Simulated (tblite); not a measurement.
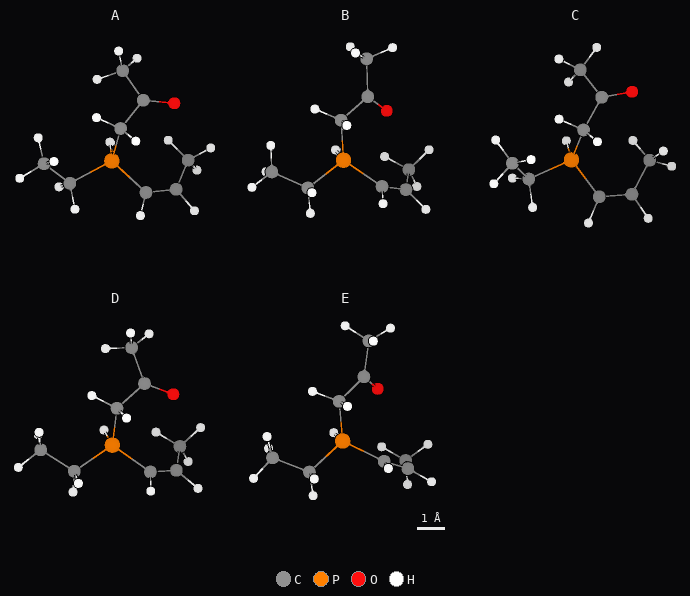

5 geometries from one relaxation of C8H16OP (charge +1), in shuffled order. The picture is a ball-and-stick view, seen at a tilt.

These are results of GFN2-xTB geometry optimisation, gas phase in tblite, not measurements. 

Order the frames from highest to lowest energy.

C, A, D, B, E. They are steps 0, 82, 126, 161, 261, at +112.7 kJ/mol, +41.1 kJ/mol, +27.7 kJ/mol, +12.9 kJ/mol relative to the last. The energy falls by 112.7 kJ/mol in 261 geometry steps. The largest move after the best rigid fit is that of an H atom, 2.47 Å. Largest moves by element: H 2.47 Å, O 1.70 Å, C 1.32 Å, P 0.33 Å. Near-neighbour distances that change, for instance: O–P 3.610 → 2.508 Å, C–P 1.776 → 1.830 Å, C–H 1.126 → 1.089 Å, H–P 1.402 → 1.371 Å. Among the angles between lasting bonds that change: P–C–C 115.0° → 101.6°, C–C–H 102.1° → 112.3°, C–C–O 123.9° → 115.4°. Groups turn about C–C by about 100°, C–P by about 60°, C–P by about 50°. The run took 2.3 s on 1 thread of Arm Neoverse V2 (shared host).
